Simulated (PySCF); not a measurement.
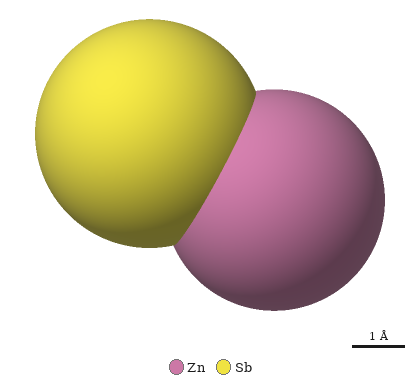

A diatomic species, drawn at its HF/3-21G (ROHF) bond length. The species has charge +1 and is a spin triplet. Singly occupied orbitals: π↑↑. Program: PySCF 2.14.0; non-relativistic.

Give the equilibrium distance, the harmonic wavenumber and the dissociation energy to ground-configuration atoms with CCSD(T)/3-21G (ROHF); CCSD/3-21G (ROHF); HF/3-21G (ROHF); LC-wPBE/3-21G (UKS); MP2/3-21G (ROHF); PBE/3-21G (UKS); PBE0/3-21G (UKS); SCS-MP2/3-21G (ROHF).

The species is ZnSb⁺.

```
               level  r_e (Å)  ω_e (cm⁻¹)  D_e (eV)
CCSD(T)/3-21G (ROHF)    2.769         156      2.12
   CCSD/3-21G (ROHF)    2.774         156      2.09
     HF/3-21G (ROHF)    2.758         165      2.00
 LC-wPBE/3-21G (UKS)    2.599         178      2.80
    MP2/3-21G (ROHF)    2.729         166      2.21
     PBE/3-21G (UKS)    2.587         180      3.15
    PBE0/3-21G (UKS)    2.630         174      2.91
SCS-MP2/3-21G (ROHF)    2.750         162      2.11
```
